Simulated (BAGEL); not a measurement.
# C2H2FP (SMILES FC1=CP1): PBE0/aug-cc-pVDZ (density fitting with qzvpp-jkfit)

What is the energy change on altering one bond length of C2H2FP at PBE0/aug-cc-pVDZ (density fitting with qzvpp-jkfit)? 

The calculation is run with BAGEL 1.2.2.

2 further runs of the same task are left out: 1 that didn't finish, 1 set aside as unsound or not needed.

**1. Starting point**

C2H2FP has 6 atoms, charge 0, and is taken as a singlet. SMILES: `FC1=CP1`. The coordinates come from a GFN2-xTB relaxation.

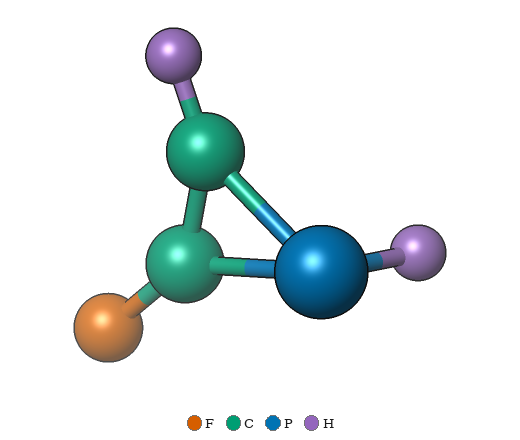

The structure, seen from a chosen angle (fluorine orange, carbon teal, phosphorus blue, hydrogen purple).

**2. The energy at PBE0/aug-cc-pVDZ (density fitting with qzvpp-jkfit)**

Contents of input.json:

```json
{ "bagel": [

{
  "title": "molecule",
  "basis": "aug-cc-pvdz.json",
  "df_basis": "qzvpp-jkfit",
  "angstrom": true,
  "geometry": [
    { "atom": "F", "xyz": [   -1.328690,   -1.276320,    0.883530 ] },
    { "atom": "C", "xyz": [   -0.498350,   -0.518260,    0.197520 ] },
    { "atom": "C", "xyz": [    0.765540,   -0.314070,   -0.052530 ] },
    { "atom": "P", "xyz": [   -0.336720,    0.818860,   -1.036160 ] },
    { "atom": "H", "xyz": [    1.766220,   -0.626830,    0.140790 ] },
    { "atom": "H", "xyz": [   -0.368000,    1.916620,   -0.133160 ] }
  ]
},
{ "title": "ks", "xc_func": "pbe0" },
{ "title": "print", "file": "orbitals.molden", "orbitals": true }

]}
```

The basis set aug-cc-pVDZ is read from a file made from the Basis Set Exchange's data (not shown).

Started as:

```
BAGEL_NUM_THREADS=1 BAGEL input.json > input.out
```

Log:

```text
* using 1 threads per process

  ===============================================================
  ===============================================================

  *** Geometry ***

  { "atom" : "F", "xyz" : [     -2.510860,     -2.411895,      1.669630 ] },
  { "atom" : "C", "xyz" : [     -0.941745,     -0.979369,      0.373259 ] },
  { "atom" : "C", "xyz" : [      1.446661,     -0.593506,     -0.099267 ] },
  { "atom" : "P", "xyz" : [     -0.636309,      1.547421,     -1.958059 ] },
  { "atom" : "H", "xyz" : [      3.337672,     -1.184537,      0.266055 ] },
  { "atom" : "H", "xyz" : [     -0.695419,      3.621887,     -0.251636 ] },

  Number of auxiliary basis functions:      391

  Since a DF basis is specified, we compute 2- and 3-index integrals:
    o Being stored without compression. Storage requirement is 0.041 GB

  Number of basis functions:      114
  Number of electrons      :       38

    * METHOD: MOLECULE                             0.19

  *** Kohn-Sham DFT ***

    * Removing 10193 points whose weight is below 1.00e-10
    * Grid points: 79243

  === Nuclear Repulsion ===
   141.5151244272

       - DIIS with orbital gradients will be used.

  === KS iteration (pbe0 / aug-cc-pvdz.json) ===
      0       -493.88878345          0.09153317           0.36
      1       -469.63449451          0.14859679           0.35
      2       -462.98307926          0.23873885           0.35
      3       -504.08539263          0.10363361           0.35
      4       -517.35136663          0.03389907           0.34
      5       -517.69790904          0.02880107           0.35
      6       -518.15187299          0.00923314           0.34
      7       -518.21075241          0.00274352           0.34
      8       -518.21357471          0.00134898           0.34
      9       -518.21449107          0.00044951           0.34
     10       -518.21459459          0.00008695           0.34
     11       -518.21459806          0.00003214           0.34
     12       -518.21459860          0.00000694           0.34
     13       -518.21459862          0.00000149           0.34
     14       -518.21459862          0.00000112           0.34
     15       -518.21459862          0.00000037           0.34
     16       -518.21459862          0.00000009           0.34
     17       -518.21459862          0.00000010           0.34
     18       -518.21459862          0.00000002           0.34
     19       -518.21459862          0.00000001           0.34
    * SCF iteration converged.

    * Permanent dipole moment:
           (   -0.465918,    -0.091613,    -0.152291) a.u.

    * METHOD: KS                                   7.38

    * METHOD: PRINT                                0.03

  ===============================================================
```

It took 7.8 s on 1 thread of Arm Neoverse V1, shared host; peak memory 0.42 GiB.

**3. The distorted shape**

Contents of input.json:

```json
{ "bagel": [

{
  "title": "molecule",
  "basis": "aug-cc-pvdz.json",
  "df_basis": "qzvpp-jkfit",
  "angstrom": "true",
  "geometry": [
    { "atom": "F", "xyz": [      -1.319306,      -1.605635,       0.612641 ] },
    { "atom": "C", "xyz": [      -0.488966,      -0.847575,      -0.073369 ] },
    { "atom": "C", "xyz": [       0.774924,      -0.643385,      -0.323419 ] },
    { "atom": "P", "xyz": [      -0.327336,       0.489545,      -1.307049 ] },
    { "atom": "H", "xyz": [       1.775604,      -0.956145,      -0.130099 ] },
    { "atom": "H", "xyz": [      -0.368000,       1.916620,      -0.133160 ] }
  ]
},

{ "title": "ks", "xc_func": "pbe0", "charge": 0 },

{ "title": "print", "file": "orbitals.molden", "orbitals": "true" }

]}
```

The basis set aug-cc-pVDZ is read from a file made from the Basis Set Exchange's data (not shown).

Started as:

```
BAGEL_NUM_THREADS=1 BAGEL input.json > input.out
```

Log:

```text
* using 1 threads per process

  ===============================================================
  ===============================================================

  *** Geometry ***

  { "atom" : "F", "xyz" : [     -2.493127,     -3.034210,      1.157724 ] },
  { "atom" : "C", "xyz" : [     -0.924012,     -1.601685,     -0.138647 ] },
  { "atom" : "C", "xyz" : [      1.464394,     -1.215821,     -0.611173 ] },
  { "atom" : "P", "xyz" : [     -0.618575,      0.925106,     -2.469965 ] },
  { "atom" : "H", "xyz" : [      3.355405,     -1.806852,     -0.245851 ] },
  { "atom" : "H", "xyz" : [     -0.695419,      3.621887,     -0.251636 ] },

  Number of auxiliary basis functions:      391

  Since a DF basis is specified, we compute 2- and 3-index integrals:
    o Being stored without compression. Storage requirement is 0.041 GB

  Number of basis functions:      114
  Number of electrons      :       38

    * METHOD: MOLECULE                             0.19

  *** Kohn-Sham DFT ***

    * Removing 9868 points whose weight is below 1.00e-10
    * Grid points: 79568

  === Nuclear Repulsion ===
   139.8468862485

       - DIIS with orbital gradients will be used.

  === KS iteration (pbe0 / aug-cc-pvdz.json) ===
      0       -493.96455555          0.09077214           0.36
      1       -469.79067770          0.14773868           0.35
      2       -464.27684791          0.22878977           0.35
      3       -504.60399388          0.09859778           0.35
      4       -517.33036989          0.03530756           0.35
      5       -517.38278115          0.03631542           0.34
      6       -518.16624510          0.00581191           0.34
      7       -518.17748057          0.00378973           0.34
      8       -518.18532900          0.00104576           0.34
      9       -518.18583607          0.00058318           0.34
     10       -518.18603863          0.00008979           0.33
     11       -518.18604298          0.00003873           0.34
     12       -518.18604389          0.00000644           0.34
     13       -518.18604391          0.00000462           0.34
     14       -518.18604392          0.00000259           0.34
     15       -518.18604392          0.00000077           0.35
     16       -518.18604392          0.00000032           0.35
     17       -518.18604392          0.00000015           0.35
     18       -518.18604392          0.00000005           0.35
     19       -518.18604392          0.00000002           0.35
     20       -518.18604392          0.00000000           0.34
    * SCF iteration converged.

    * Permanent dipole moment:
           (   -0.504632,     0.267461,     0.019591) a.u.

    * METHOD: KS                                   7.74

    * METHOD: PRINT                                0.03

  ===============================================================
```

Run time: 8.1 s. Hardware: 1 thread of Arm Neoverse V1, shared host; peak memory 0.43 GiB.

**4. Outcome**

Level: PBE0/aug-cc-pVDZ (density fitting with qzvpp-jkfit).

```
                                                         quantity          value
                                        first shape: total energy  -518.21460 Eh
                                       first shape: dipole moment         1.27 D
                                         first shape: HOMO energy       -7.00 eV
                                         first shape: LUMO energy       -0.71 eV
                                       first shape: HOMO–LUMO gap        6.29 eV
                                    distorted shape: total energy  -518.18604 Eh
                                   distorted shape: dipole moment         1.45 D
                                     distorted shape: HOMO energy       -6.95 eV
                                     distorted shape: LUMO energy       -0.91 eV
                                   distorted shape: HOMO–LUMO gap        6.04 eV
energy change with the P4–H6 bond stretched from 1.422 to 1.848 Å       0.777 eV
```

With the P4–H6 bond stretched from 1.422 to 1.848 Å the energy rises by 0.78 eV (17.9 kcal/mol). The first shape isn't relaxed at this level, so the change isn't measured from a minimum.
